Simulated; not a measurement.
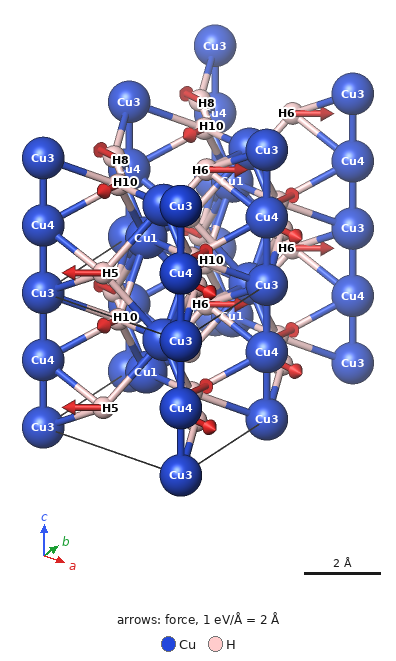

Starting geometry of solid Cu2H3 (a generated structure, set up in P6_3/m) (coarse preliminary run) with the computed forces as red arrows. Style: ball-and-stick. Shown: the cell of the calculation, repeated 1 × 2 × 2 with one cell outlined, slightly off an axis.

Theory: DFT PBE, scalar-relativistic, plane waves, PAW. (plane-wave cutoff 420 eV; k-point mesh 3 × 3 × 6; occupations gaussian; smearing width 0.1 eV; no spin polarisation; cell and atoms relaxed; force threshold 0.04 eV/Å; at most 70 steps)

What follows when this structure is relaxed?

Answer. It isn't relaxed: the largest force vector, on H atoms, is 0.55 eV/Å. The atoms end up moving mostly along the starting forces (cosine between the two patterns 1.00). The largest moves relative to the cell, 0.34 Å, are those of H atoms. Cu stays in place. Cell: a = b 5.962 → 4.477 Å (−24.9 %), c 3.694 → 4.800 Å (+29.9 %). Volume −26.7 %. Some distances before and after: Cu–H 2.327 → 1.635 Å, Cu–Cu 1.847 → 2.400 Å, Cu–H 2.298 → 1.788 Å, Cu–H 2.440 → 2.848 Å. The space group stays P6_3/m (No. 176). Over 10 accepted moves (13 points after the start) the energy falls by 10.942 eV per cell of the calculation. The largest force component goes from 0.55 to 0.0038 eV/Å. The pressure goes from −1.25 to 0.16 GPa. The line search rejected the trial step at point 7 of the run, counted from 0. At 2 points the geometry stayed and the basis and grid were re-selected for the new cell (energy shift of 0.182 eV per cell of the calculation at most each time). Cost: 57 s on 1 thread of Arm Neoverse V2 (shared host), peak memory 0.38 GiB.
